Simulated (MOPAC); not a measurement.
# MgSiH4O (SMILES [MgH][O][SiH3]): AM1

What is the vertical ionisation energy of MgSiH4O at AM1? 

The results are computed with MOPAC 23.2.5.

1 further run of the same task is left out (set aside as unsound or not needed).

## (1) The structure to begin with

MgSiH4O: 7 atoms, total charge 0, spin state singlet. As SMILES, `[MgH][O][SiH3]`. Geometry: optimised at AM1.

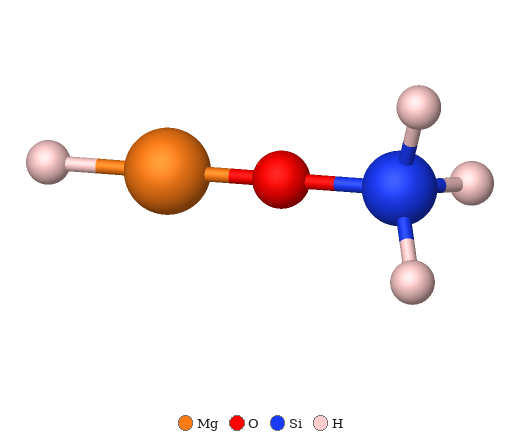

The structure, seen from a chosen angle (magnesium orange, oxygen red, silicon blue, hydrogen pink).

## (2) The harmonic vibrations at AM1

run.mop

```
FORCE THERMO(298,398,100) AM1 AUX(PRECISION=9) THREADS=1
job H4MgOSi

Mg    -1.941444 +1    -0.709612 +1    -0.517885 +1
O     -0.432946 +1    -0.166821 +1    -0.123459 +1
Si     1.132288 +1     0.396220 +1     0.284846 +1
H     -3.518898 +1    -1.276689 +1    -0.930381 +1
H      1.810791 +1     0.904719 +1    -0.900321 +1
H      1.042970 +1     1.468820 +1     1.267245 +1
H      1.927253 +1    -0.687320 +1     0.848359 +1
```

Started as:

```sh
$ mopac run.mop
```

run.out:

```text
MOPAC v23.2.5
AM1 CALCULATION RESULTS
[...]
           Empirical Formula: H4 O Mg Si  =     7 atoms
      MOLECULAR POINT GROUP   :   C3v
[...]
 DIPOLE           X         Y         Z       TOTAL
 POINT-CHG.    -1.279    -0.000     0.000     1.279
 HYBRID         1.880    -0.000    -0.001     1.880
 SUM            0.601    -0.000    -0.001     0.601
          GRADIENT NORM =   0.05534
[...]
          ZERO POINT ENERGY      21.046 KCAL/MOL
[...]
 FREQUENCY           113.08         O 2 -- Si3         +29.8% (202.1%)      0.0%
[...]
 FREQUENCY           328.20         Mg1 -- H 4         +77.8% ( 91.3%)      0.0%
[...]
 FREQUENCY          1019.34         O 2 -- Si3         +49.2% ( 96.3%)    100.0%
[...]
 FREQUENCY          1830.96         Mg1 -- H 4         +99.1% (100.0%)    100.0%
[...]
 FREQUENCY          2244.61         Si3 -- H 5         +51.0% ( 72.0%)     98.7%
[...]
 FREQUENCY          2252.08         Si3 -- H 7         +33.3% ( 57.1%)     97.8%
[...]
   TEMP. (K)   PARTITION FUNCTION   H.O.F.    ENTHALPY  HEAT CAPACITY ENTROPY
                                   KCAL/MOL   CAL/MOLE    CAL/K/MOL  CAL/K/MOL
 298.00  VIB.     0.1162D+02                  1857.8136    12.5274    11.1080
         ROT.     0.1065D+05                   888.2803     2.9808    21.4087
         INT.     0.1237D+06                  2746.0939    15.5082    32.5167
         TRA.     0.5958D+27                  1480.4672     4.9680    38.7540
         TOT.                      -61.850    4226.5611    20.4762    71.2707
 298.00  VIB.     0.1162D+02                  1857.8136    12.5274    11.1080
         ROT.     0.1065D+05                   888.2803     2.9808    21.4087
[...]
           FORCE CONSTANT IN CARTESIAN COORDINATES (Millidynes/A)
    ATOM   CHEMICAL       X               Y               Z
   NUMBER   SYMBOL  FORCE CONSTANT  FORCE CONSTANT  FORCE CONSTANT
      1      Mg        4.769080        0.256466        0.256465
      2       O        7.491467        0.430346        0.430345
      3      Si        6.720824        4.325717        4.325717
      4       H        1.908165        0.049459        0.049459
      5       H        0.605822        2.305914        0.521247
      6       H        0.606630        1.621196        1.205156
      7       H        0.606311        0.312982        2.513689
[...]
 * JOB ENDED NORMALLY *
[...]
```

Wall time 0.06 s (1 thread of Arm Neoverse V2, shared host).

## (3) The doublet cation: a single-point energy at AM1

job.mop

```
AM1 DISP UHF CHARGE=1 1SCF THREADS=1 AUX(PRECISION=6)
H4MgOSi, AM1

Mg    -1.941444 1    -0.709612 1    -0.517885 1
O     -0.432946 1    -0.166821 1    -0.123459 1
Si     1.132288 1     0.396220 1     0.284846 1
H     -3.518898 1    -1.276689 1    -0.930381 1
H      1.810791 1     0.904719 1    -0.900321 1
H      1.042970 1     1.468820 1     1.267245 1
H      1.927253 1    -0.687320 1     0.848359 1
```

Started as:

```sh
$ mopac job.mop
```

job.out:

```text
MOPAC v23.2.5
AM1 CALCULATION RESULTS
[...]
           Empirical Formula: H4 O Mg Si  =     7 atoms
      MOLECULAR POINT GROUP   :   C3v
[...]
     SCF FIELD WAS ACHIEVED
[...]
                              SUM =        168.96687 KCAL/MOL = FINAL HEAT OF FORMATION
          TOTAL ENERGY            =       -473.85336 EV
          ELECTRONIC ENERGY       =      -1034.77684 EV
          CORE-CORE REPULSION     =        560.92348 EV
          COSMO AREA              =        117.93 SQUARE ANGSTROMS
          COSMO VOLUME            =        101.66 CUBIC ANGSTROMS
          IONIZATION POTENTIAL    =         14.308101 EV
          ALPHA SOMO LUMO (EV)    =        -14.308 -6.179
          BETA  SOMO LUMO (EV)    =        -14.311 -9.569
          NO. OF ALPHA ELECTRONS  =          8
          NO. OF BETA  ELECTRONS  =          7
          MOLECULAR WEIGHT        =         72.4215         POINT GROUP:  C3v
[...]
                             CARTESIAN COORDINATES
   1   Mg       -1.941444000    -0.709612000    -0.517885000
   2    O       -0.432946000    -0.166821000    -0.123459000
   3   Si        1.132288000     0.396220000     0.284846000
   4    H       -3.518898000    -1.276689000    -0.930381000
   5    H        1.810791000     0.904719000    -0.900321000
   6    H        1.042970000     1.468820000     1.267245000
   7    H        1.927253000    -0.687320000     0.848359000
           Empirical Formula: H4 O Mg Si  =     7 atoms
      MOLECULAR POINT GROUP   :   C3v
[...]
              NET ATOMIC CHARGES AND DIPOLE CONTRIBUTIONS
  ATOM NO.   TYPE          CHARGE      No. of ELECS.   s-Pop       p-Pop
    1         Mg           1.120859        0.8791     0.25498     0.62417
    2          O          -0.810848        6.8108     1.76550     5.04535
    3         Si           1.134920        2.8651     0.81928     2.04580
    4          H           0.208178        0.7918     0.79182
    5          H          -0.217737        1.2177     1.21774
    6          H          -0.217663        1.2177     1.21766
    7          H          -0.217709        1.2177     1.21771
 DIPOLE           X         Y         Z       TOTAL
 POINT-CHG.    -9.716    -3.495    -2.539    10.633
 HYBRID        -1.137    -0.410    -0.297     1.245
 SUM          -10.854    -3.904    -2.836    11.878
[...]
                    (S**2)  =    0.750145
[...]
 * JOB ENDED NORMALLY *
[...]
```

It took 0.02 s on 1 thread of Arm Neoverse V2, shared host.

## (4) Results

Level: AM1.

| quantity | value |
| --- | --- |
| run 2, AM1: heat of formation | -61.8 kcal/mol |
| doublet cation: total energy | -17.41379 Eh |
| doublet cation: HOMO energy (over α and β) | -14.31 eV |
| doublet cation: LUMO energy (over α and β) | -9.57 eV |
| doublet cation: heat of formation | 169.0 kcal/mol |
| doublet cation: ⟨S²⟩ | 0.750 |
| vertical ionisation energy (to the doublet cation) | 10.009 eV |

**Reading.** Removing an electron at fixed nuclei costs 10.01 eV (231 kcal/mol).
